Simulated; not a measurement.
# LiF (001) on BaMoO3(001): work function and capacitance, part 2 of 6

Wanted: Δφ, ε and EOT of LiF (001) on BaMoO3(001).

Plane-wave DFT, PBE, built-in PAW.

So far: Set-up; The bare metal.

### Step 2. The bare metal (continued)

Running mean over 4.048 and then 2.015 Å of the planar mean; the ramp of the sawtooth is left out. The electron's electrostatic potential energy less the Fermi level by z:

| z (Å) | electron's electrostatic potential energy less the Fermi level (eV) |
| --- | --- |
| 4 | 1.60 |
| 5 | 1.43 |
| 6 | 0.716 |
| 7 | -1.26 |
| 8 | -3.58 |
| 9 | -6.19 |
| 10 | -8.27 |
| 11 | -8.72 |
| 12 | -8.74 |
| 13 | -8.72 |
| 14 | -8.60 |
| 15 | -8.48 |
| 16 | -8.54 |
| 17 | -8.55 |
| 18 | -7.95 |
| 19 | -5.89 |
| 20 | -3.09 |
| 21 | 0.0424 |
| 22 | 2.57 |
| 23 | 3.28 |
| 24 | 3.31 |
| 25 | 3.31 |

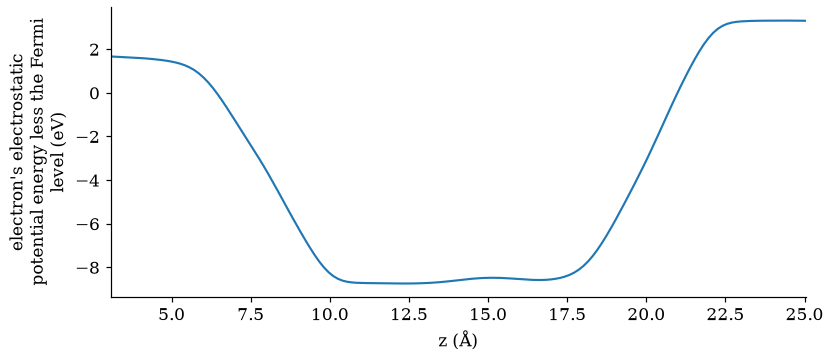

Electron's electrostatic potential energy less the Fermi level against z.

The relaxation took 5 steps and lowered the energy by 0.12 eV; the largest force on the free atoms ends at 0.0055 eV/Å.

The work function of the upper face is 3.31 eV.

### Step 3. Film on the metal, relaxed, 19 atoms, units 1

System of this step: 1 unit of LiF (001) on BaMoO3(001). The cell holds 19 atoms: 3 Ba, 9 O, 3 Mo, 2 Li and 2 F. Cell: a = 4.030 Å, b = 4.030 Å, c = 30.336 Å, α = 90.0°, β = 90.0°, γ = 90.0°. Regions: metal, 15 atoms (3 Ba, 9 O and 3 Mo); film, 4 atoms (2 Li and 2 F). Vacuum lies along c.

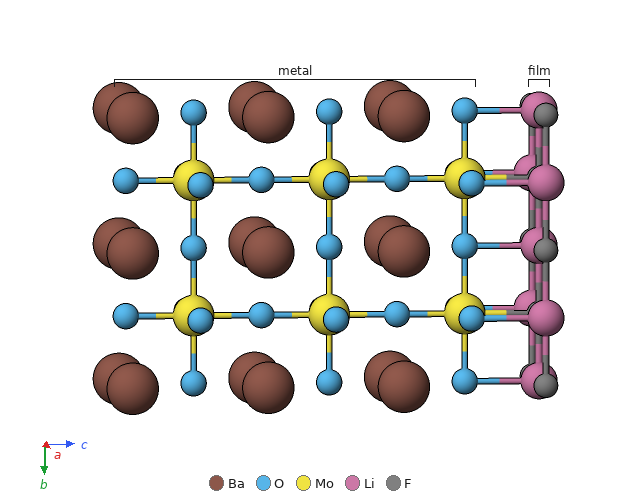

The cell of this step (barium brown, oxygen blue, molybdenum yellow, lithium pink, fluorine grey). 1×2×1 cells are drawn. Some periodic images of atoms are drawn too.

The structure is relaxed first, because levels and dipoles at a surface follow the positions of the outer atoms.

File input.yaml:

```yaml
crystal:
  lattice:
    - [4.0300000026, 0.0, 0.0]
    - [0.0, 4.0300000026, 0.0]
    - [0.0, 0.0, 30.3355446525]
  atoms:
    - { symbol: Ba, position: [0.0, 0.0, 0.2966816684] }
    - { symbol: O, position: [0.5, 0.5, 0.2966816684] }
    - { symbol: Mo, position: [0.5, 0.5, 0.3634023736] }
    - { symbol: O, position: [0.0, 0.5, 0.3634023736] }
    - { symbol: O, position: [0.5, 0.0, 0.3634023736] }
    - { symbol: Ba, position: [0.0, 0.0, 0.4301230787] }
    - { symbol: O, position: [0.5, 0.5, 0.4301230787] }
    - { symbol: Mo, position: [0.5, 0.5, 0.4968437839] }
    - { symbol: O, position: [0.0, 0.5, 0.4968437839] }
    - { symbol: O, position: [0.5, 0.0, 0.4968437839] }
    - { symbol: Ba, position: [0.0, 0.0, 0.563564489] }
    - { symbol: O, position: [0.5, 0.5, 0.563564489] }
    - { symbol: Mo, position: [0.5, 0.5, 0.6302851942] }
    - { symbol: O, position: [0.0, 0.5, 0.6302851942] }
    - { symbol: O, position: [0.5, 0.0, 0.6302851942] }
    - { symbol: Li, position: [0.5, 0.0, 0.7033183316] }
    - { symbol: Li, position: [0.0, 0.5, 0.7033183316] }
    - { symbol: F, position: [0.5, 0.5, 0.7033183316] }
    - { symbol: F, position: [0.0, 0.0, 0.7033183316] }
kpoints:
  mp_grid: { grid: [8, 8, 1] }
hamiltonian:
  xc: pbe
scf:
  occupations: { method: fermi_dirac, width: 0.1 }
  convergence: { dr2_threshold: 1.0e-09 }
efield:
  axis: 3
  dipole_correction: true
  ramp_position: 0.97
  ramp_width: 0.06
relax:
  f_tol: 0.01
  max_steps: 90
  constraints: [{ sites: [0, 1, 2, 3, 4, 5, 6] }]
output:
  write_potential: true
  write_density: true
  volumetric_format: npy
```

The run is started by

```sh
$ dft run input.yaml --threads 4 --pin off --max-ram 8192MiB --backend cpu --events-out ev --progress --plain --runs-dir out
```

Numbers of over 12 decimals in the logs are rounded to 6 here.

What it wrote:

```text
[...]
Crystal: 19 atoms, lattice volume = 492.677 Å³
Basis set: ecut = 420 eV, 9653 PW (Γ), exchange–correlation on 54×54×432 points (8 copies of the dense FFT grid, shifted against one another)
Bands: 92, of which v1, the nominal top of the filled ones, is band 73 counted from 1 (72 counted from 0)
Symmetry: 8 space group operations
[...]
k-points: 15 of 64
[...]
SCF iter   1: F=—  HF=-39867.601198 eV  |F-HF|=—  |Δ(HF+E_count)|=         —  Δρ=1.14e-2  dr2=8.86e0  ethr=1.77e-3  p=-0.029 e·Å  D=-1.07e-2 V/Å  ΔV_dip=0.33 eV  dr2_dipole=3.44e0  V_vac-E_F(+/−)=1.96/1.63 eV  ⟨swp⟩=10.9  Hψ=7018  notcnv=0  defer=12
[...]
SCF iter  15: F=-39867.470821 eV  HF=-39867.470821 eV  |F-HF|=2.98e-10  |Δ(HF+E_count)|=   1.04e-9  Δρ=2.31e-7  dr2=2.44e-10  ethr=1.00e-12  p=-0.013 e·Å  D=-4.70e-3 V/Å  ΔV_dip=0.14 eV  dr2_dipole=1.91e-11  V_vac-E_F(+/−)=1.85/1.70 eV  ⟨swp⟩=8.1  Hψ=8633  notcnv=0
[...]
SCF 1 converged in 15 iterations: F = -39867.470821 eV  dr2 = 2.44e-10
[...]
relax step   1: F+E_penalty+E_count = -39867.47082088 eV  Δ(F+E_penalty+E_count) = +0.000e0 eV  max|allowed force component| = 1.760e0 eV/Å  Δτ_max = 0.0000 Å  (15 SCF iters, accepted)
[...]
SCF iter  12: F=-39867.659958 eV  HF=-39867.659958 eV  |F-HF|=3.57e-10  |Δ(HF+E_count)|=   6.45e-9  Δρ=2.26e-7  dr2=3.33e-10  ethr=1.00e-12  p=-0.127 e·Å  D=-4.67e-2 V/Å  ΔV_dip=1.42 eV  dr2_dipole=4.18e-12  V_vac-E_F(+/−)=3.10/1.68 eV  ⟨swp⟩=8.5  Hψ=9099  notcnv=0
[...]
SCF 2 converged in 12 iterations: F = -39867.659958 eV  dr2 = 3.33e-10
relax step   2: F+E_penalty+E_count = -39867.65995755 eV  Δ(F+E_penalty+E_count) = -1.891e-1 eV  max|allowed force component| = 6.097e-1 eV/Å  Δτ_max = 0.1948 Å  (12 SCF iters, accepted)
[...]
SCF iter  12: F=-39867.717073 eV  HF=-39867.717073 eV  |F-HF|=5.75e-10  |Δ(HF+E_count)|=   3.59e-9  Δρ=2.23e-7  dr2=4.23e-10  ethr=1.00e-12  p=-0.153 e·Å  D=-5.62e-2 V/Å  ΔV_dip=1.70 eV  dr2_dipole=1.44e-10  V_vac-E_F(+/−)=3.39/1.68 eV  ⟨swp⟩=8.0  Hψ=8605  notcnv=0
[...]
SCF 3 converged in 12 iterations: F = -39867.717073 eV  dr2 = 4.23e-10
relax step   3: F+E_penalty+E_count = -39867.71707298 eV  Δ(F+E_penalty+E_count) = -5.712e-2 eV  max|allowed force component| = 3.507e-1 eV/Å  Δτ_max = 0.0959 Å  (12 SCF iters, accepted)
[...]
relax step   4: F+E_penalty+E_count = -39867.73037571 eV  Δ(F+E_penalty+E_count) = -1.330e-2 eV  max|allowed force component| = 1.183e-1 eV/Å  Δτ_max = 0.0647 Å  (11 SCF iters, accepted)
[...]
relax step   5: F+E_penalty+E_count = -39867.73218127 eV  Δ(F+E_penalty+E_count) = -1.806e-3 eV  max|allowed force component| = 1.664e-2 eV/Å  Δτ_max = 0.0323 Å  (10 SCF iters, accepted)
SCF iter   1: F=—  HF=-39867.729871 eV  |F-HF|=—  |Δ(HF+E_count)|=         —  Δρ=1.10e-4  dr2=1.26e-4  ethr=6.38e-7  p=-0.142 e·Å  D=-5.23e-2 V/Å  ΔV_dip=1.59 eV  dr2_dipole=2.96e-5  V_vac-E_F(+/−)=3.27/1.68 eV  ⟨swp⟩=2.5  Hψ=2591  notcnv=0  defer=42
[...]
SCF iter   7: F=-39867.732233 eV  HF=-39867.732233 eV  |F-HF|=1.46e-10  |Δ(HF+E_count)|=  1.24e-10  Δρ=2.10e-7  dr2=3.32e-10  ethr=1.00e-12  p=-0.142 e·Å  D=-5.22e-2 V/Å  ΔV_dip=1.58 eV  dr2_dipole=6.67e-14  V_vac-E_F(+/−)=3.27/1.69 eV  ⟨swp⟩=8.2  Hψ=8979  notcnv=0
[...]
SCF 6 converged in 7 iterations: F = -39867.732233 eV  dr2 = 3.32e-10
relax step   6: F+E_penalty+E_count = -39867.73223335 eV  Δ(F+E_penalty+E_count) = -5.209e-5 eV  max|allowed force component| = 4.051e-3 eV/Å  Δτ_max = 0.0034 Å  (7 SCF iters, accepted)
NSCF: frozen V_eff on 15 k-points
[...]
SCF converged after 7 iterations
Free energy (F): -39867.732233 eV
[...]
Internal energy: -39867.554709 eV  (E = F + TS)
E sigma→0 (E₀):  -39867.643471 eV
Entropy (-TS):   -0.177525 eV (-9.343 meV/atom)
Fermi energy:    4.861504 eV
Dipole field:    D = -0.052154 V/Å  (p = -0.142000 e·Å, saw-weighted, corrected)
Work function:   Φ+ = 3.2686 eV   Φ− = 1.6857 eV
[...]
--- Forces (eV/Å), atoms counted from 1 ---
  atom   1  Ba     0.00000000    -0.00000000     0.29261227
  atom   2  O     -0.00000000     0.00000000    -0.16811371
  atom   3  Mo    -0.00000000     0.00000000    -0.23720664
  atom   4  O     -0.00000000     0.00000000    -0.20564093
  atom   5  O     -0.00000000    -0.00000000    -0.20564093
  atom   6  Ba     0.00000000    -0.00000000     0.14390033
  atom   7  O      0.00000000     0.00000000     0.38128671
  atom   8  Mo    -0.00000000     0.00000000    -0.00062961
  atom   9  O      0.00000000     0.00000000    -0.00062919
  atom  10  O     -0.00000000     0.00000000    -0.00062919
  atom  11  Ba     0.00000000     0.00000000     0.00167496
  atom  12  O     -0.00000000    -0.00000000    -0.00080717
  atom  13  Mo    -0.00000000     0.00000000    -0.00290352
  atom  14  O      0.00000000     0.00000000    -0.00405108
  atom  15  O     -0.00000000     0.00000000    -0.00405108
  atom  16  Li    -0.00000000    -0.00000000     0.00388909
  atom  17  Li     0.00000000     0.00000000     0.00388909
  atom  18  F      0.00000000    -0.00000000     0.00325326
  atom  19  F     -0.00000000     0.00000000    -0.00007219
  max |Σ_I F_I| component: 1.30e-4 eV/Å
--- Band table (eV; the first three rows and the last of 15) ---
  k-point 0: bands = [... 69 lower, 1.4369, 3.0353, 3.1271, 3.3871, 3.4155, 3.4155, 4.3808, 4.3808, ... 15 higher]
  k-point 1: bands = [... 69 lower, 1.5007, 3.4026, 3.4974, 3.5647, 3.7268, 3.8404, 4.3927, 4.4877, ... 15 higher]
  k-point 2: bands = [... 69 lower, 1.5519, 3.4542, 4.3530, 4.3668, 4.4798, 4.5004, 4.7076, 4.9192, ... 15 higher]
  k-point 14: bands = [... 69 lower, 2.1240, 5.6688, 5.6688, 6.0151, 6.0151, 6.3027, 6.3798, 6.3798, ... 15 higher]
--- Relaxed structure (6 steps of the walk, 6 accepted, 0 SCFs on fresh bases) ---
  F+E_penalty+E_count = -39867.73223335 eV   max|allowed force component| = 4.051e-3 eV/Å
  atoms:
    - { symbol: Ba, position: [0.0, 0.0, 0.296682] }
    - { symbol: O, position: [0.5, 0.5, 0.296682] }
    - { symbol: Mo, position: [0.5, 0.5, 0.363402] }
    - { symbol: O, position: [0.0, 0.5, 0.363402] }
    - { symbol: O, position: [0.5, 0.0, 0.363402] }
    - { symbol: Ba, position: [0.0, 0.0, 0.430123] }
    - { symbol: O, position: [0.5, 0.5, 0.430123] }
    - { symbol: Mo, position: [0.5, 0.5, 0.496416] }
    - { symbol: O, position: [-3.0896115779976043e-19, 0.5, 0.496633] }
    - { symbol: O, position: [0.5, 0, 0.496633] }
    - { symbol: Ba, position: [3.69655472786766e-18, 0.0, 0.566092] }
    - { symbol: O, position: [0.5, 0.5, 0.562990] }
    - { symbol: Mo, position: [0.5, 0.5, 0.628518] }
    - { symbol: O, position: [1.2472457389943404e-18, 0.5, 0.631138] }
    - { symbol: O, position: [0.5, 0, 0.631138] }
    - { symbol: Li, position: [0.5, 0.0, 0.703712] }
    - { symbol: Li, position: [5.753650353085532e-19, 0.5, 0.703712] }
    - { symbol: F, position: [0.5, 0.5, 0.700631] }
    - { symbol: F, position: [1.800016387504924e-17, 0, 0.715626] }
```

It took 4.3 min on 4 threads of Intel Xeon at 2.50GHz (Skylake/Cascade Lake), shared host; peak memory 1.5 GiB; 14 min of CPU time.

Step by step:

| step | energy less that of the first step (eV) | largest force component (eV/Å) |
| --- | --- | --- |
| 1 | 0.0000 | 1.7604 |
| 2 | -0.1891 | 0.6097 |
| 3 | -0.2463 | 0.3507 |
| 4 | -0.2596 | 0.1183 |
| 5 | -0.2614 | 0.0166 |
| 6 | -0.2614 | 0.0041 |

Forces are held to the 8 operations that the run works with; a distortion that breaks them can't arise in this run.

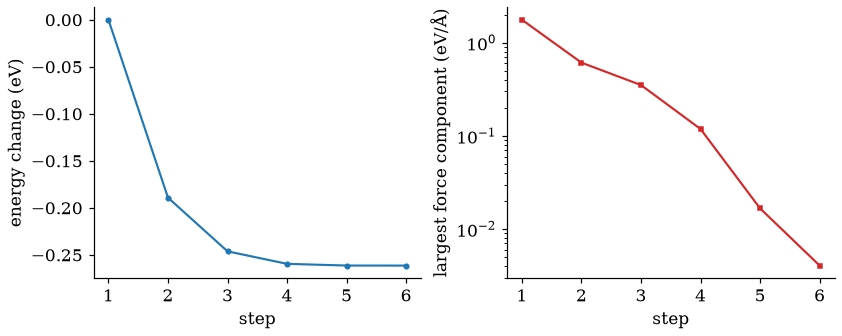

Energy and largest force along the relaxation.

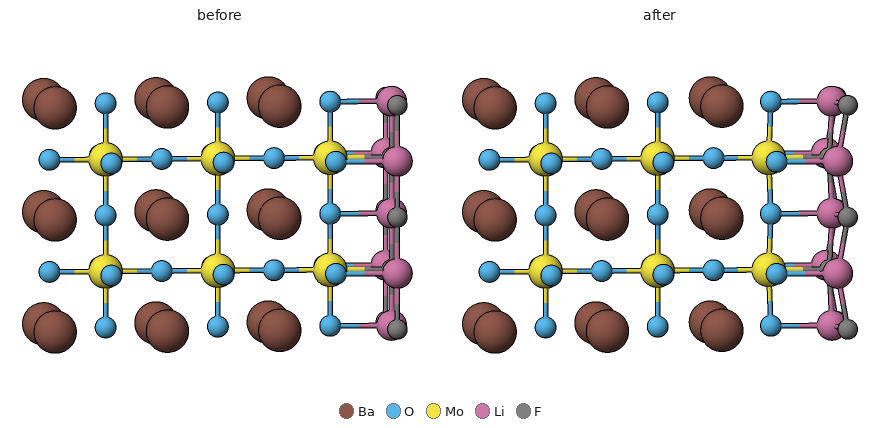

Before and after, at one scale.

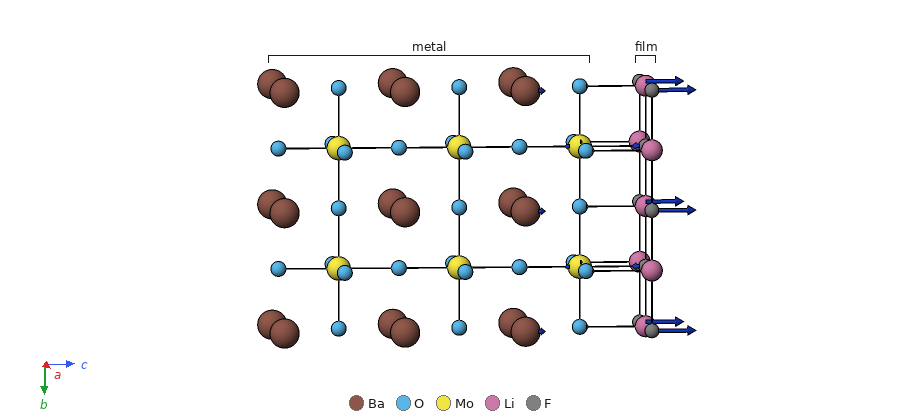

Displacements in the relaxation, exaggerated; the longest in the cell stands for 0.37 Å. 1×2×1 cells are drawn. Some periodic images of atoms are drawn too.

The atoms that moved most (Å):

| atom | dx | dy | dz | length |
| --- | --- | --- | --- | --- |
| F19 | 0.000 | 0.000 | 0.373 | 0.373 |
| F18 | 0.000 | 0.000 | -0.082 | 0.082 |
| Ba11 | 0.000 | 0.000 | 0.077 | 0.077 |
| Mo13 | 0.000 | 0.000 | -0.054 | 0.054 |
| O15 | 0.000 | 0.000 | 0.026 | 0.026 |
| O14 | 0.000 | 0.000 | 0.026 | 0.026 |
| O12 | 0.000 | 0.000 | -0.017 | 0.017 |
| Mo8 | 0.000 | 0.000 | -0.013 | 0.013 |

Final coordinates:

```cif
data_structure
_symmetry_space_group_name_H-M 'P 1'
_symmetry_Int_Tables_number 1
_cell_length_a 4.0300
_cell_length_b 4.0300
_cell_length_c 30.3355
_cell_angle_alpha 90.000
_cell_angle_beta 90.000
_cell_angle_gamma 90.000
_cell_volume 492.68
loop_
_atom_site_label
_atom_site_type_symbol
_atom_site_fract_x
_atom_site_fract_y
_atom_site_fract_z
_atom_site_occupancy
Ba1 Ba 0.00000 0.00000 0.29668 1
O2 O 0.50000 0.50000 0.29668 1
Mo3 Mo 0.50000 0.50000 0.36340 1
O4 O 0.00000 0.50000 0.36340 1
O5 O 0.50000 0.00000 0.36340 1
Ba6 Ba 0.00000 0.00000 0.43012 1
O7 O 0.50000 0.50000 0.43012 1
Mo8 Mo 0.50000 0.50000 0.49642 1
O9 O 0.00000 0.50000 0.49663 1
O10 O 0.50000 0.00000 0.49663 1
Ba11 Ba 0.00000 0.00000 0.56609 1
O12 O 0.50000 0.50000 0.56299 1
Mo13 Mo 0.50000 0.50000 0.62852 1
O14 O 0.00000 0.50000 0.63114 1
O15 O 0.50000 0.00000 0.63114 1
Li16 Li 0.50000 0.00000 0.70371 1
Li17 Li 0.00000 0.50000 0.70371 1
F18 F 0.50000 0.50000 0.70063 1
F19 F 0.00000 0.00000 0.71563 1
```

Numbers from this step:

```yaml
energy_at_zero_smearing: -39867.6435 eV
work_function_upper_face: 3.269 eV
work_function_lower_face: 1.686 eV
dipole_along_the_normal: -0.1420 e·Å
step_between_the_vacuum_levels: 1.583 eV
```

Running mean over 4.048 and then 2.015 Å of the planar mean; the ramp of the sawtooth is left out. The electron's electrostatic potential energy less the Fermi level by z:

| z (Å) | electron's electrostatic potential energy less the Fermi level (eV) |
| --- | --- |
| 5.0 | 1.42 |
| 7.5 | -2.40 |
| 10.0 | -8.26 |
| 12.5 | -8.70 |
| 15.0 | -8.48 |
| 17.5 | -8.42 |
| 20.0 | -6.12 |
| 22.5 | -0.257 |
| 25.0 | 3.20 |

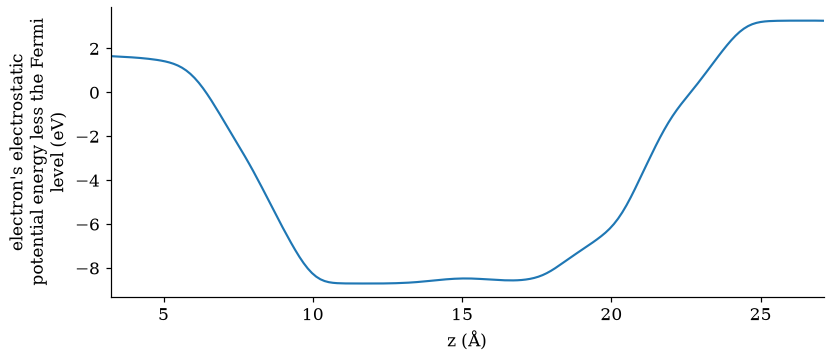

Electron's electrostatic potential energy less the Fermi level against z.

The relaxation took 6 steps and lowered the energy by 0.26 eV; the largest force on the free atoms ends at 0.0041 eV/Å.

The work function is now 3.27 eV, -0.05 eV from the bare metal.

### Step 4. Single point, 19 atoms, units 1, field 0.1 V/Å

A sawtooth potential applies the field, turning back in the middle of the vacuum. With the dipole correction the typed value is the field outside the slab. The induced dipole is small, so the SCF threshold is tight.

File input.yaml:

```yaml
crystal:
  lattice:
    - [4.0300000026, 0.0, 0.0]
    - [0.0, 4.0300000026, 0.0]
    - [0.0, 0.0, 30.3355446525]
  atoms:
    - { symbol: Ba, position: [0.0, 0.0, 0.2966816684] }
    - { symbol: O, position: [0.5, 0.5, 0.2966816684] }
    - { symbol: Mo, position: [0.5, 0.5, 0.3634023736] }
    - { symbol: O, position: [0.0, 0.5, 0.3634023736] }
    - { symbol: O, position: [0.5, 0.0, 0.3634023736] }
    - { symbol: Ba, position: [0.0, 0.0, 0.4301230787] }
    - { symbol: O, position: [0.5, 0.5, 0.4301230787] }
    - { symbol: Mo, position: [0.5, 0.5, 0.4964156656] }
    - { symbol: O, position: [0.0, 0.5, 0.496632528] }
    - { symbol: O, position: [0.5, 0.0, 0.496632528] }
    - { symbol: Ba, position: [0.0, 0.0, 0.5660920527] }
    - { symbol: O, position: [0.5, 0.5, 0.562989958] }
    - { symbol: Mo, position: [0.5, 0.5, 0.6285184547] }
    - { symbol: O, position: [0.0, 0.5, 0.6311380135] }
    - { symbol: O, position: [0.5, 0.0, 0.6311380135] }
    - { symbol: Li, position: [0.5, 0.0, 0.7037117444] }
    - { symbol: Li, position: [0.0, 0.5, 0.7037117444] }
    - { symbol: F, position: [0.5, 0.5, 0.7006307876] }
    - { symbol: F, position: [0.0, 0.0, 0.7156261599] }
kpoints:
  mp_grid: { grid: [8, 8, 1] }
hamiltonian:
  xc: pbe
scf:
  occupations: { method: fermi_dirac, width: 0.1 }
  convergence: { dr2_threshold: 1.0e-10 }
efield:
  axis: 3
  dipole_correction: true
  ramp_position: 0.97
  ramp_width: 0.06
  amplitude: 0.1
output:
  write_potential: true
  write_density: true
  volumetric_format: npy
```

What it wrote:

```text
[...]
Crystal: 19 atoms, lattice volume = 492.677 Å³
Basis set: ecut = 420 eV, 9653 PW (Γ)
Bands: 92, of which v1, the nominal top of the filled ones, is band 73 counted from 1 (72 counted from 0)
Symmetry: 8 space group operations
[...]
k-points: 15 of 64
[...]
SCF iter   1: F=—  HF=-39892.072745 eV  |F-HF|=—  |Δ(HF+E_count)|=         —  Δρ=1.23e-1  dr2=9.16e1  ethr=3.10e-3  p=0.143 e·Å  D=5.27e-2 V/Å  ΔV_dip=-1.60 eV  dr2_dipole=1.96e-1  V_vac-E_F(+/−)=6.41/5.23 eV  ⟨swp⟩=11.9  Hψ=7915  notcnv=0  defer=1
[...]
SCF iter  27: F=-39867.724458 eV  HF=-39867.724458 eV  |F-HF|=0.00e0  |Δ(HF+E_count)|=  5.02e-10  Δρ=7.73e-8  dr2=4.52e-11  ethr=1.00e-12  p=0.016 e·Å  D=6.05e-3 V/Å  ΔV_dip=-0.18 eV  dr2_dipole=5.64e-12  V_vac-E_F(+/−)=4.02/1.42 eV  ⟨swp⟩=19.9  Hψ=7572  notcnv=0
[...]
SCF 1 converged in 27 iterations: F = -39867.724458 eV  dr2 = 4.52e-11
[...]
SCF converged after 27 iterations
Free energy (F): -39867.724458 eV
[...]
Internal energy: -39867.545445 eV  (E = F + TS)
E sigma→0 (E₀):  -39867.634952 eV
Entropy (-TS):   -0.179012 eV (-9.422 meV/atom)
Fermi energy:    4.731313 eV
Dipole field:    D = 0.006052 V/Å  (p = 0.016478 e·Å, saw-weighted, corrected)
Work function:   not extracted (applied field tilts the vacuum); planar V_es + V_field profile in the machine report
[...]
--- Band table (eV; the first three rows and the last of 15) ---
  k-point 0: bands = [... 69 lower, 1.3147, 2.9064, 2.9985, 3.2585, 3.2893, 3.2893, 4.2551, 4.2551, ... 15 higher]
  k-point 1: bands = [... 69 lower, 1.3816, 3.2756, 3.3691, 3.4362, 3.6004, 3.7125, 4.2669, 4.3621, ... 15 higher]
  k-point 2: bands = [... 69 lower, 1.4330, 3.3276, 4.2259, 4.2382, 4.3530, 4.3728, 4.5800, 4.7934, ... 15 higher]
  k-point 14: bands = [... 69 lower, 2.0022, 5.5412, 5.5412, 5.8883, 5.8883, 6.1748, 6.2533, 6.2533, ... 15 higher]
```

It took 2 min on 4 threads; peak memory 1.7 GiB; 7 min of CPU time.

Reading the cycles: dr2 is the Hartree energy of the density residual (eV), the measure of convergence; HF is the Harris–Foulkes estimate of the energy, which meets the free energy F at convergence.

This step gave:

```yaml
energy_at_zero_smearing: -39867.6350 eV
dipole_along_the_normal: 0.01648 e·Å
```

The dipole is 0.0165 e·Å.

[end of part 2 of 6]

[Logs are printed without paths, hosts, clocks, repeated set-up lines and the standing remarks that a program may print on its own settings, such as how far it seeks lower states.]

[Hosts, paths, dates, database ids (printed as entryN), source tags and the programs' standing remarks are cut or masked in the printed files.]

[Maps of the electrostatic potential energy from the program leave out the sawtooth potential of an applied field or a dipole correction, so their vacuum need not be flat; planar profiles and work functions include it.]
